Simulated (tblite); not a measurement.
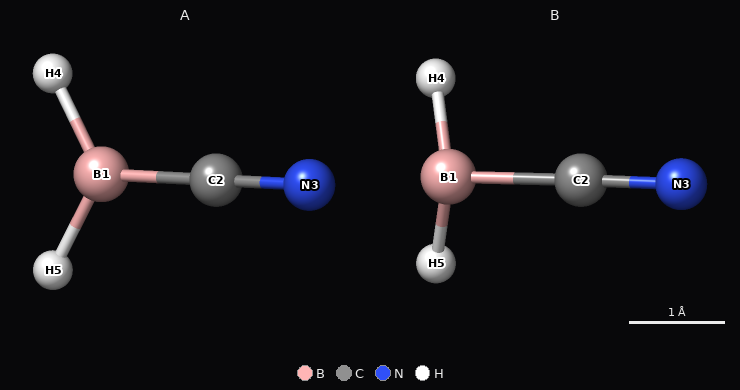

Two geometries of CH₂BN (charge −1, multiplicity 2), drawn at one scale. One is the start of a relaxation, the other its converged end. A ball-and-stick model, seen at a tilt.

All numbers below come from GFN2-xTB geometry optimisation, gas phase in tblite. 

> Which one is relaxed?

Structure A is the relaxed one. After 15 geometry steps the energy has fallen by 41.8 kJ/mol. The atom that moves furthest after the best rigid fit is B1 (0.34 Å). By element the largest moves are B 0.34 Å, H 0.17 Å, N 0.12 Å, C 0.07 Å. Near-neighbour distances that change, for instance: B1–C2 1.532 → 1.464 Å, C2–N3 1.169 → 1.188 Å, B1–H5 1.191 → 1.210 Å. Bond angles that change, for instance: C2–B1–H4 109.2° → 120.9°, C2–B1–H5 110.1° → 120.9°, H4–B1–H5 109.2° → 118.3°. The run took 0.03 s on 1 thread of Arm Neoverse V2, with other jobs on the host.
